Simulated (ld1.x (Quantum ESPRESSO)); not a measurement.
**Tb: generating and testing a TM potential**

Aim: build the potential from the settings below, then test how well it stands in for the atom: other configurations, scattering, ghost states and the plane-wave cutoff that it needs.

Method: ld1.x (Quantum ESPRESSO) 7.5, PBE, scalar-relativistic.

## 1. The atom and the settings

The settings as typed:

```json
{
  "element": "terbium (Tb, Z = 65)",
  "type": "norm-conserving Troullier–Martins (Kleinman–Bylander form)",
  "frozen core": "[Kr] 4d10 5s2",
  "valence charge": "17",
  "reference configuration": "4f9 5p6 5d1 6s1 6p0",
  "partial waves": "6s (bound): rc 2.60 bohr; 5p (bound): rc 2.65 bohr; 4f (bound): rc 1.10 bohr; 5d (bound): rc 2.50 bohr",
  "local potential": "the d channel",
  "core correction": "not asked for"
}
```

The nodes and maxima of the atom's own shells, from an earlier all-electron run, set the scale for the radii.

All-electron outer shells of the reference configuration (PBE, scalar-relativistic, ld1.x):

```tsv
shell	level (eV)	outermost node (bohr)	outermost maximum (bohr)
4d	-146.16	0.26	0.55
5s	-46.62	0.64	1.18
5p	-24.03	0.69	1.35
6s	-3.47	1.61	3.58
4f	-2.25	–	0.56
6p	-1.12	1.97	5.08
5d	-0.94	0.78	2.20
```

## 2. Generation

File Tb.in:

```
 &input
   title='Tb', zed=65., rel=1, dft='PBE', iswitch=3,
   config='[Xe] 4f9 5d1 6s1 6p0',
   nld=4, rlderiv=2.90, eminld=-4.0, emaxld=5.0, deld=0.02
 /
 &inputp
   pseudotype=2, tm=.true., lloc=2,
   nlcc=.false.,
   file_pseudopw='Tb.UPF', file_wfcaegen='ae.wfc', file_wfcncgen='nc.wfc', file_beta='beta', file_chi='chi'
 /
4
6S  1  0   1.00   0.00  2.60  2.60  0.0
5P  2  1   6.00   0.00  2.65  2.65  0.0
4F  4  3   9.00   0.00  1.10  1.10  0.0
5D  3  2   1.00   0.00  2.50  2.50  0.0
 &test
   configts(1)='4f9 5p6 5d1 6s1 6p0'
 /
```

On the command line:

```sh
$ ld1.x < Tb.in > Tb.out
```

Output in Tb.out (without the banner and most projector matrices):

```text
     Program LD1 v.7.5
     --------------------------- All-electron run ----------------------------

     Tb
     scalar relativistic calculation

     atomic number is 65.00
     dft =PBE   lsd =0 sic =0 latt =0  beta=0.20 tr2=1.0E-14
     Exchange-correlation= PBE
                           (   1   4   3   4   0   0   0)
     mesh =1263 r(mesh) =  99.54529 a.u. xmin = -7.00 dx = 0.01250
     1 Ry =  13.60569312 eV, c = 137.03599908

     n l     nl                  e(Ry)          e(Ha)          e(eV)
     1 0     1S 1( 2.00)     -3811.7542     -1905.8771    -51861.5585
     2 0     2S 1( 2.00)      -631.8159      -315.9079     -8596.2930
     2 1     2P 1( 6.00)      -561.3735      -280.6868     -7637.8762
     3 0     3S 1( 2.00)      -140.0924       -70.0462     -1906.0545
     3 1     3P 1( 6.00)      -118.3725       -59.1862     -1610.5398
     4 0     4S 1( 2.00)       -27.7015       -13.8507      -376.8981
     4 1     4P 1( 6.00)       -20.5518       -10.2759      -279.6216
     3 2     3D 1(10.00)       -90.0911       -45.0455     -1225.7515
     5 0     5S 1( 2.00)        -3.4262        -1.7131       -46.6161
     5 1     5P 1( 6.00)        -1.7662        -0.8831       -24.0301
     4 2     4D 1(10.00)       -10.7425        -5.3712      -146.1591
     4 3     4F 1( 9.00)        -0.1652        -0.0826        -2.2471
     5 2     5D 1( 1.00)        -0.0694        -0.0347        -0.9441
     6 0     6S 1( 1.00)        -0.2551        -0.1275        -3.4707
     6 1     6P 1( 0.00)        -0.0823        -0.0411        -1.1193

     final scf error:  3.9E-15 reached in  34 iterations

     Etot =  -23417.708250 Ry,  -11708.854125 Ha, -318614.152090 eV

     Ekin =   25206.734843 Ry,   12603.367421 Ha,  342955.098900 eV
     Encl =  -57235.470283 Ry,  -28617.735142 Ha, -778728.244426 eV
     Eh   =    9122.838656 Ry,    4561.419328 Ha,  124122.543164 eV
     Exc  =    -511.811465 Ry,    -255.905732 Ha,   -6963.549728 eV

     normalization and overlap integrals

     s(1S/1S) =  1.000000  <r> =   0.0215  <r2> =    0.0006  r(max) =   0.0136
     s(2S/2S) =  1.000000  <r> =   0.0915  <r2> =    0.0099  r(max) =   0.0772
     s(2P/2P) =  1.000000  <r> =   0.0809  <r2> =    0.0080  r(max) =   0.0632
     s(3S/3S) =  1.000000  <r> =   0.2393  <r2> =    0.0655  r(max) =   0.2205
     s(3P/3P) =  1.000000  <r> =   0.2381  <r2> =    0.0657  r(max) =   0.2150
     s(4S/4S) =  1.000000  <r> =   0.5414  <r2> =    0.3308  r(max) =   0.5031
     s(4P/4P) =  1.000000  <r> =   0.5736  <r2> =    0.3742  r(max) =   0.5289
     s(3D/3D) =  1.000000  <r> =   0.2165  <r2> =    0.0551  r(max) =   0.1761
     s(5S/5S) =  1.000000  <r> =   1.3284  <r2> =    1.9889  r(max) =   1.1772
     s(5P/5P) =  1.000000  <r> =   1.5794  <r2> =    2.8477  r(max) =   1.3507
     s(4D/4D) =  1.000000  <r> =   0.6236  <r2> =    0.4515  r(max) =   0.5491
     s(4F/4F) =  1.000002  <r> =   0.9163  <r2> =    1.1961  r(max) =   0.5561
     s(5D/5D) =  1.000000  <r> =   3.8830  <r2> =   20.0722  r(max) =   2.1992
     s(6S/6S) =  1.000000  <r> =   4.2804  <r2> =   20.9755  r(max) =   3.5809
     s(6P/6P) =  1.000000  <r> =   6.3561  <r2> =   46.9970  r(max) =   5.0815

     ------------------------ End of All-electron run ------------------------

     --------------------- Generating NC pseudopotential ---------------------

      Generating local pot.: lloc=2, matching radius rcloc =   2.5000

      Wfc   6S  rcut= 2.587  Using Troullier-Martins method

      Wfc   5P  rcut= 2.653  Using Troullier-Martins method

      Wfc   4F  rcut= 1.106  Using Troullier-Martins method

     ------------------- End of pseudopotential generation -------------------

     [... the all-electron block is printed once more ...]


     Computing logarithmic derivative in   2.91358
     Computing logarithmic derivative in   2.91358
     Computing the partial wave expansion
     R is outside the sphere for l=    0 j= 0.00
     R is outside the sphere for l=    1 j= 0.00
       no projector for channel:   2
     R is outside the sphere for l=    3 j= 0.00

     ---------------------- Testing the pseudopotential ----------------------

     Tb
     scalar relativistic calculation

     atomic number is 65.00   valence charge is 17.00
     dft =PBE   lsd =0 sic =0 latt =0  beta=0.20 tr2=1.0E-14
     mesh =1263 r(mesh) =  99.54529 xmin = -7.00 dx = 0.01250

     n l     nl             e AE (Ry)        e PS (Ry)    De AE-PS (Ry)
     4 3     4F   1( 9.00)       -0.16516       -0.16512       -0.00004
     2 1     5P   1( 6.00)       -1.76618       -1.76618       -0.00000
     3 2     5D   1( 1.00)       -0.06939       -0.06939       -0.00000
     1 0     6S   1( 1.00)       -0.25509       -0.25509       -0.00000
     3 1     6P   1( 0.00)       -0.08227       -0.08770        0.00543  !

     eps = 4.6E-15  iter = 18

     Etot =  -23417.708250 Ry,  -11708.854125 Ha, -318614.152090 eV
     Etotps =  -201.003943 Ry,    -100.501971 Ha,   -2734.797960 eV

     Ekin =     300.041266 Ry,     150.020633 Ha,    4082.269391 eV
     Encl =    -440.939355 Ry,    -220.469677 Ha,   -5999.285549 eV
     Ehrt =     195.624045 Ry,      97.812022 Ha,    2661.600722 eV
     Ecxc =     -23.385348 Ry,     -11.692674 Ha,    -318.173874 eV
     Epseu=    -232.344550 Ry,    -116.172275 Ha,   -3161.208651 eV

     ---------------------- End of pseudopotential test ----------------------
```

It took 2.7 s on 1 thread of Neoverse-V1, shared host. (Generation and the later configuration tests together.)

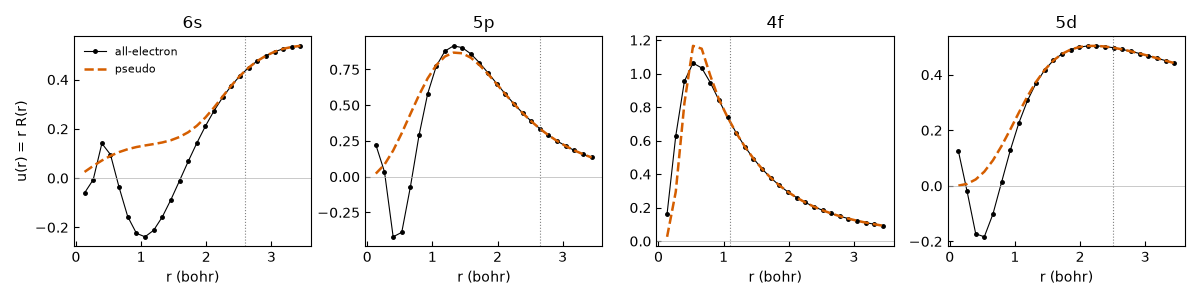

Bound waves of the atom and their pseudo partners (6s, 5p, 4f, 5d), with the matching radii dotted. The curves join 26 sampled radii, too few to resolve the innermost nodes.

## 3. Transferability test

File Tb.test.in:

```
 &input
   title='Tb', zed=65., rel=1, dft='PBE', iswitch=2,
   config='[Xe] 4f9 5d1 6s1 6p0'
 /
 &test
   file_pseudo='Tb.UPF', nconf=8,
   configts(1)='4f9 5p6 5d1 6s1 6p0',
   configts(2)='4f9 5p6 5d0 6s2 6p0',
   configts(3)='4f9 5p6 5d0 6s1 6p0',
   configts(4)='4f9 5p6 5d0 6s0 6p0',
   configts(5)='4f8 5p6 5d1 6s2 6p0',
   configts(6)='4f9 5p6 5d0.5 6s1.5 6p0',
   configts(7)='4f9 5p6 5d0 6s1 6p1',
   configts(8)='4f8 5p6 5d0 6s2 6p0'
 /
```

On the command line:

```sh
$ ld1.x < Tb.test.in > Tb.test.out
```

Tb.test.out, the pseudopotential blocks, each with the warnings that came before it:

```text
     ---------------------- Testing the pseudopotential ----------------------

     Tb
     scalar relativistic calculation

     atomic number is 65.00   valence charge is 17.00
     dft =PBE   lsd =0 sic =0 latt =0  beta=0.20 tr2=1.0E-14
     mesh =1263 r(mesh) =  99.54529 xmin = -7.00 dx = 0.01250

     n l     nl             e AE (Ry)        e PS (Ry)    De AE-PS (Ry)
     4 3     4F   1( 9.00)       -0.16516       -0.16512       -0.00004
     2 1     5P   1( 6.00)       -1.76618       -1.76618       -0.00000
     3 2     5D   1( 1.00)       -0.06939       -0.06939       -0.00000
     1 0     6S   1( 1.00)       -0.25509       -0.25509       -0.00000
     3 1     6P   1( 0.00)       -0.08227       -0.08770        0.00543  !

     eps = 9.2E-15  iter = 20

     Etot =  -23417.708250 Ry,  -11708.854125 Ha, -318614.152090 eV
     Etotps =  -201.003942 Ry,    -100.501971 Ha,   -2734.797949 eV

     Ekin =     300.041268 Ry,     150.020634 Ha,    4082.269415 eV
     Encl =    -440.939355 Ry,    -220.469677 Ha,   -5999.285545 eV
     Ehrt =     195.624045 Ry,      97.812022 Ha,    2661.600718 eV
     Ecxc =     -23.385348 Ry,     -11.692674 Ha,    -318.173874 eV
     Epseu=    -232.344551 Ry,    -116.172276 Ha,   -3161.208664 eV

     ---------------------- End of pseudopotential test ----------------------

     ---------------------- Testing the pseudopotential ----------------------

     Tb
     [...]
     n l     nl             e AE (Ry)        e PS (Ry)    De AE-PS (Ry)
     4 3     4F   1( 9.00)       -0.22265       -0.22457        0.00192
     2 1     5P   1( 6.00)       -1.82491       -1.82692        0.00201
     3 2     5D   1( 0.00)       -0.09556       -0.09602        0.00046
     1 0     6S   1( 2.00)       -0.27228       -0.27229        0.00001
     3 1     6P   1( 0.00)       -0.08613       -0.09316        0.00703  !

     eps = 3.9E-15  iter = 21

     Etot =  -23417.890058 Ry,  -11708.945029 Ha, -318616.625721 eV
     Etotps =  -201.185748 Ry,    -100.592874 Ha,   -2737.271548 eV
     dEtot_ae =      -0.181809 Ry
     dEtot_ps =      -0.181806 Ry,   Delta E=      -0.000002 Ry

     [...]
     ---------------------- End of pseudopotential test ----------------------

     ---------------------- Testing the pseudopotential ----------------------

     Tb
     [...]
     n l     nl             e AE (Ry)        e PS (Ry)    De AE-PS (Ry)
     4 3     4F   1( 9.00)       -0.68946       -0.68881       -0.00064
     2 1     5P   1( 6.00)       -2.29533       -2.29631        0.00099
     3 2     5D   1( 0.00)       -0.51132       -0.51162        0.00029
     1 0     6S   1( 1.00)       -0.64230       -0.64183       -0.00047
     3 1     6P   1( 0.00)       -0.39677       -0.41100        0.01424  !

     eps = 8.6E-15  iter = 33

     Etot =  -23417.437082 Ry,  -11708.718541 Ha, -318610.462666 eV
     Etotps =  -200.732691 Ry,    -100.366346 Ha,   -2731.107395 eV
     dEtot_ae =       0.271168 Ry
     dEtot_ps =       0.271251 Ry,   Delta E=      -0.000083 Ry

     [...]
     ---------------------- End of pseudopotential test ----------------------

     ---------------------- Testing the pseudopotential ----------------------

     Tb
     [...]
     n l     nl             e AE (Ry)        e PS (Ry)    De AE-PS (Ry)
     4 3     4F   1( 9.00)       -1.23653       -1.22689       -0.00964  !
     2 1     5P   1( 6.00)       -2.84375       -2.84025       -0.00350
     3 2     5D   1( 0.00)       -0.99868       -0.99672       -0.00196
     1 0     6S   1( 0.00)       -1.05344       -1.05070       -0.00274
     3 1     6P   1( 0.00)       -0.73916       -0.76434        0.02518  !

     eps = 5.4E-16  iter =  9

     Etot =  -23416.590081 Ry,  -11708.295041 Ha, -318598.938634 eV
     Etotps =  -199.886936 Ry,     -99.943468 Ha,   -2719.600311 eV
     dEtot_ae =       1.118168 Ry
     dEtot_ps =       1.117006 Ry,   Delta E=       0.001163 Ry

     [...]
     ---------------------- End of pseudopotential test ----------------------

     Warning: n=4, l=3 expected 0 nodes, found 1
     ---------------------- Testing the pseudopotential ----------------------

     Tb
     [...]
     n l     nl             e AE (Ry)        e PS (Ry)    De AE-PS (Ry)
     4 3     4F   1( 8.00)       -0.65926       -0.70246        0.04320  !
     2 1     5P   1( 6.00)       -2.04978       -2.07142        0.02164  !
     3 2     5D   1( 1.00)       -0.17811       -0.18153        0.00342
     1 0     6S   1( 2.00)       -0.30826       -0.30609       -0.00217
     3 1     6P   1( 0.00)       -0.09790       -0.11425        0.01635  !

     eps = 6.1E-15  iter = 35

     Etot =  -23417.588581 Ry,  -11708.794291 Ha, -318612.523920 eV
     Etotps =  -200.867640 Ry,    -100.433820 Ha,   -2732.943470 eV
     dEtot_ae =       0.119668 Ry
     dEtot_ps =       0.136302 Ry,   Delta E=      -0.016633 Ry

     [...]
     ---------------------- End of pseudopotential test ----------------------

     ---------------------- Testing the pseudopotential ----------------------

     Tb
     [...]
     n l     nl             e AE (Ry)        e PS (Ry)    De AE-PS (Ry)
     4 3     4F   1( 9.00)       -0.18834       -0.18902        0.00067
     2 1     5P   1( 6.00)       -1.79003       -1.79079        0.00075
     3 2     5D   1( 0.50)       -0.07886       -0.07897        0.00011
     1 0     6S   1( 1.50)       -0.26123       -0.26118       -0.00004
     3 1     6P   1( 0.00)       -0.08257       -0.08864        0.00607  !

     eps = 2.7E-15  iter = 20

     Etot =  -23417.800269 Ry,  -11708.900135 Ha, -318615.404078 eV
     Etotps =  -201.096006 Ry,    -100.548003 Ha,   -2736.050546 eV
     dEtot_ae =      -0.092019 Ry
     dEtot_ps =      -0.092064 Ry,   Delta E=       0.000045 Ry

     [...]
     ---------------------- End of pseudopotential test ----------------------

     ---------------------- Testing the pseudopotential ----------------------

     Tb
     [...]
     n l     nl             e AE (Ry)        e PS (Ry)    De AE-PS (Ry)
     4 3     4F   1( 9.00)       -0.32500       -0.30927       -0.01573  !
     2 1     5P   1( 6.00)       -1.92982       -1.91753       -0.01229  !
     3 2     5D   1( 0.00)       -0.17041       -0.16217       -0.00825  !
     1 0     6S   1( 1.00)       -0.32952       -0.32338       -0.00614  !
     3 1     6P   1( 1.00)       -0.13148       -0.13500        0.00352

     eps = 8.0E-15  iter = 39

     Etot =  -23417.697965 Ry,  -11708.848982 Ha, -318614.012157 eV
     Etotps =  -201.001901 Ry,    -100.500951 Ha,   -2734.770188 eV
     dEtot_ae =       0.010285 Ry
     dEtot_ps =       0.002040 Ry,   Delta E=       0.008244 Ry

     [...]
     ---------------------- End of pseudopotential test ----------------------

     ---------------------- Testing the pseudopotential ----------------------

     Tb
     [...]
     n l     nl             e AE (Ry)        e PS (Ry)    De AE-PS (Ry)
     4 3     4F   1( 8.00)       -1.29901       -1.34779        0.04878  !
     2 1     5P   1( 6.00)       -2.67751       -2.70482        0.02731  !
     3 2     5D   1( 0.00)       -0.72104       -0.72651        0.00547  !
     1 0     6S   1( 2.00)       -0.75870       -0.75314       -0.00556  !
     3 1     6P   1( 0.00)       -0.47078       -0.50702        0.03624  !

     eps = 9.2E-15  iter =145

     Etot =  -23417.151455 Ry,  -11708.575728 Ha, -318606.576513 eV
     Etotps =  -200.426110 Ry,    -100.213055 Ha,   -2726.936142 eV
     dEtot_ae =       0.556795 Ry
     dEtot_ps =       0.577832 Ry,   Delta E=      -0.021038 Ry

     [...]
     ---------------------- End of pseudopotential test ----------------------
```

The tests as a table, with energies relative to 4f9 5p6 5d1 6s1 6p0. A star marks tests that logged a warning.

```tsv
valence configuration	charge	ΔE all-electron (eV)	error AE − PS (meV)
4f9 5p6 5d0 6s2 6p0	0	-2.474	0.0
4f9 5p6 5d0 6s1 6p0	+1	3.689	-1.1
4f9 5p6 5d0 6s0 6p0	+2	15.213	+16
4f8 5p6 5d1 6s2 6p0 *	0	1.628	-226
4f9 5p6 5d0.5 6s1.5 6p0	0	-1.252	+0.6
4f9 5p6 5d0 6s1 6p1	0	0.140	+112
4f8 5p6 5d0 6s2 6p0	+1	7.576	-286
```

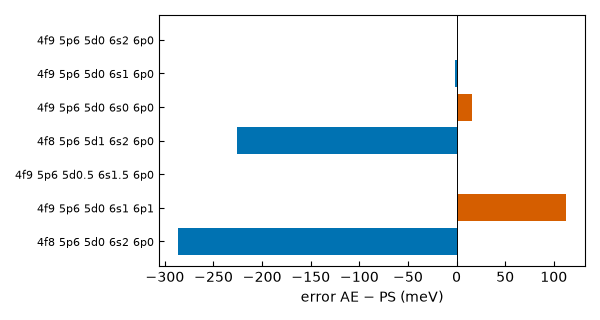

Error of the potential in each test configuration.

## 4. Scattering by logarithmic derivatives

Taken from the files of the generation run. The phase is arctan(r·u′/u) with u = r·R, unwrapped, with energies in Ry. A pole is an energy at which the radial function vanishes at the test radius. The pseudo phase is shifted by a multiple of π to meet the all-electron one at the reference energy. Levels narrower than the energy grid can be missing from the poles. The last column is the largest difference on the grid between −1 and +1 Ry.

| channel | radius (bohr) | reference (Ry) | poles AE | poles PS | window around the reference with phases within 0.05 rad (Ry) | largest difference near zero (rad) |
| --- | --- | --- | --- | --- | --- | --- |
| s | 2.91 | -0.26 | -3.38, 2.63 | -1.48, 2.33 | -1.2 to 2.7 | 0.013 |
| p | 2.91 | -1.77 | -1.60, 4.00 | -1.60, 3.02 | below 0.0 | 0.486 |
| d | 2.91 | -0.07 | 0.81 | 0.81 | below 2.7 | 0.001 |
| f | 2.91 | -0.17 | -0.13, 3.65 | -0.13, 4.02 | below 1.2 | 0.014 |

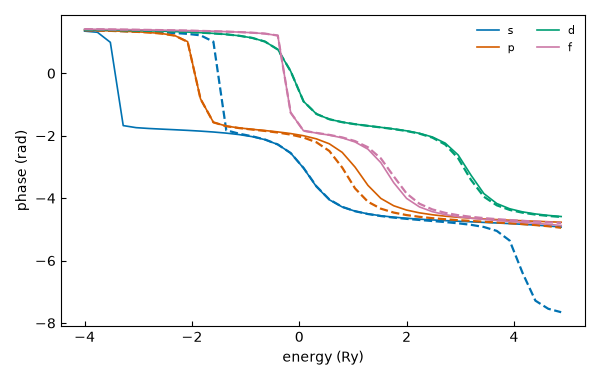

All-electron (solid) and pseudo (dashed) phases against energy.

## 5. Plane-wave convergence, by spherical Bessel functions

This step uses the generator's waves and projectors in a separate script. Basis: spherical Bessel functions vanishing at 20 bohr, q² up to the cutoff; potential fixed at the reference.

All-electron valence levels (Ry): 6s -0.2551, 5p -1.7662, 6p -0.0823, 4f -0.1652, 5d -0.0694. The lowest levels of each channel (Ry) by cutoff; the last column sums, over occupied levels, occupation times the distance from the level at 400 Ry. A positive value at high cutoff is not a bound level.

| cutoff (Ry) | s #1 | s #2 | p #1 | p #2 | f #1 | d #1 | Σ f·Δε (mRy) |
| --- | --- | --- | --- | --- | --- | --- | --- |
| 8 | -1.2366 | -0.2495 | -1.6746 | -0.0770 | 0.0803 | -0.0429 | 2787.1 |
| 18 | -1.5022 | -0.2545 | -1.7660 | -0.0875 | 0.0803 | -0.0690 | 2208.0 |
| 35 | -1.5035 | -0.2550 | -1.7662 | -0.0876 | 0.0803 | -0.0693 | 2205.8 |
| 55 | -1.5038 | -0.2551 | -1.7662 | -0.0876 | 0.0803 | -0.0694 | 2205.7 |
| 90 | -1.5039 | -0.2551 | -1.7662 | -0.0876 | 0.0803 | -0.0694 | 2205.6 |
| 140 | -1.5039 | -0.2551 | -1.7662 | -0.0876 | 0.0802 | -0.0694 | 2205.5 |
| 230 | -1.5039 | -0.2551 | -1.7662 | -0.0876 | -0.1446 | -0.0694 | 181.6 |
| 300 | -1.5039 | -0.2551 | -1.7662 | -0.0876 | -0.1645 | -0.0694 | 3.2 |
| 400 | -1.5039 | -0.2551 | -1.7662 | -0.0876 | -0.1648 | -0.0694 | 0.0 |

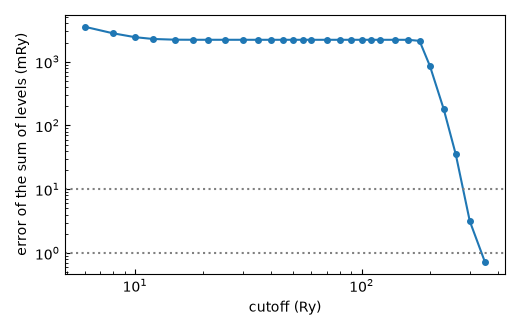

Occupation-weighted error of the valence levels against the cutoff; the dotted lines mark 10 and 1 mRy.

The sum stays within 10 mRy from 300 Ry and within 1 mRy only somewhere over 300 Ry. The sum leaves out empty levels, which can need more. Ghost test: ghost state, bound below the all-electron valence or empty levels of the same l: s at -20.5 eV.

## 6. What came out

| quantity | value |
| --- | --- |
| cutoffs for 10 and 1 mRy, occupied levels | 300 Ry and over 300 Ry |
| bound ghosts | s at -20.46 eV |
| largest test error (AE − PS) | -286 meV, for 4f8 5p6 5d0 6s2 6p0 |
| largest phase difference near zero energy, channels read | 0.486 rad |

A bound ghost (s) makes it unfit for use: electrons can fall into a state that the atom doesn't have. By total energies transferability is poor: the largest error is 286 meV on 7.6 eV, for 4f8 5p6 5d0 6s2 6p0. The potential is very hard: the looser tolerance needs 300 Ry. The tighter tolerance needs over 300 Ry, and converged work needs a cutoff nearer that. The slowest occupied level is 4f: taken alone it needs 300 Ry to come within 1 mRy, against 18 Ry for 6s. Of the channels read, p scatters worst near zero energy, by up to 0.49 rad. These are tests on the free atom; a crystal test is still owed.
